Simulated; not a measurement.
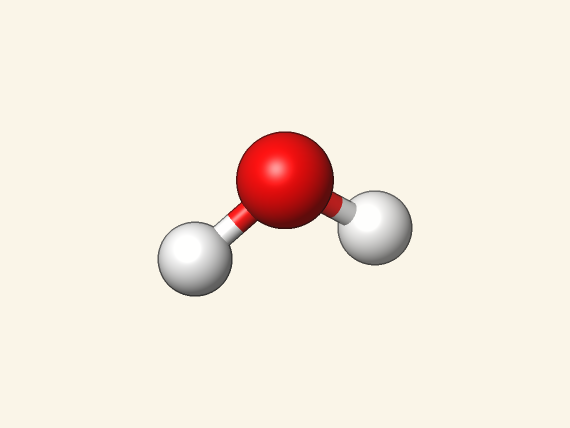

A ball-and-stick model of a molecule. Every bond is drawn as one stick, whatever its order. Colours: hydrogen white, oxygen red.

Identify the structure.

Formula H2O. The point group is C2v. Coordination: 1 O bent.

More results for the same structure follow; atom numbers are the same in all pictures, views and colours differ. The geometry was computed by an optimisation with PBE0-D4/def2-TZVP.

### Dipole moment

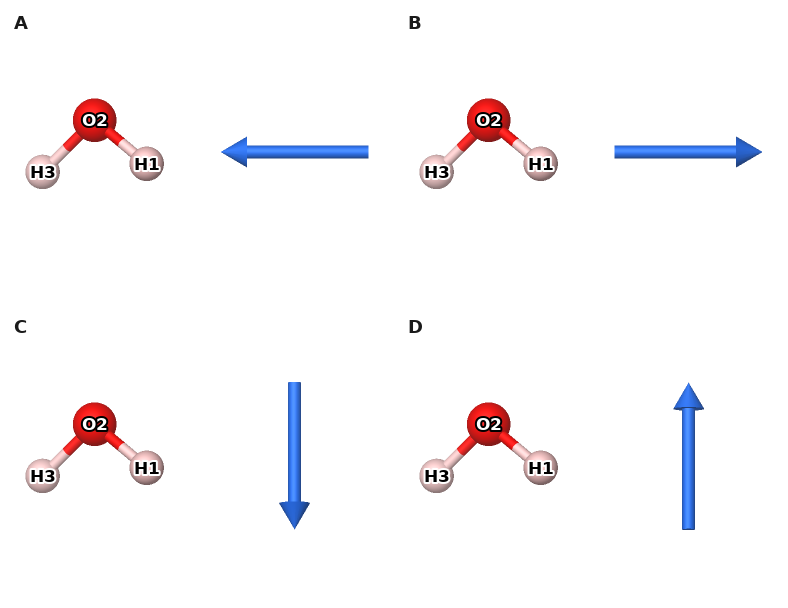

The same molecule four times, each with an arrow. Level of theory: RKS PBE0-D4/def2-TZVP.

Which arrow points along the dipole moment, from the negative to the positive end?

C. The dipole moment is 2.07 D; it points from the side of O2 to the side of H1, H3 (the outermost atoms at the two ends).

### Vibrations

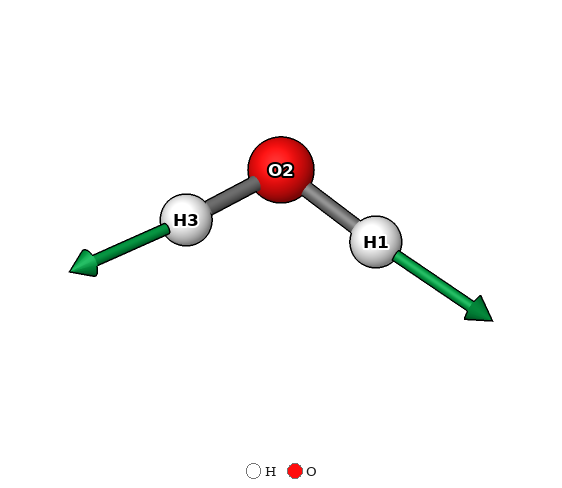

The arrows show one normal mode. Harmonic vibrations computed with RKS PBE0-D4/def2-TZVP at a stationary point of the same level.

What kind of motion is it?

Mostly in-phase stretching of 2 O–H bonds.

Estimate its harmonic wavenumber.

3852 cm⁻¹; it is mode 2 of 3 counted from the lowest.

### Electronic properties

Level of theory: RKS PBE0-D4/def2-TZVPP.

Predict the main results.

- HOMO energy (Kohn–Sham orbital): −8.90 eV
- LUMO energy (Kohn–Sham orbital): 0.85 eV
- HOMO–LUMO gap: 9.75 eV

Wall-clock times with 3 atoms in the input: PBE0-D4/def2-TZVPP, 0.35 s; PBE0-D4/def2-TZVP vibrational analysis, 1.4 s; PBE0-D4/def2-TZVP relaxation, 1.5 s. They ran on 4 threads of Intel Xeon at 2.5 GHz. Launch command: `dft run in.yaml --threads 4 --pin off --events-out ev --progress --plain --max-ram 9574MiB`. Each time covers all that its run computed. The hosts were shared, and the program was a development build.
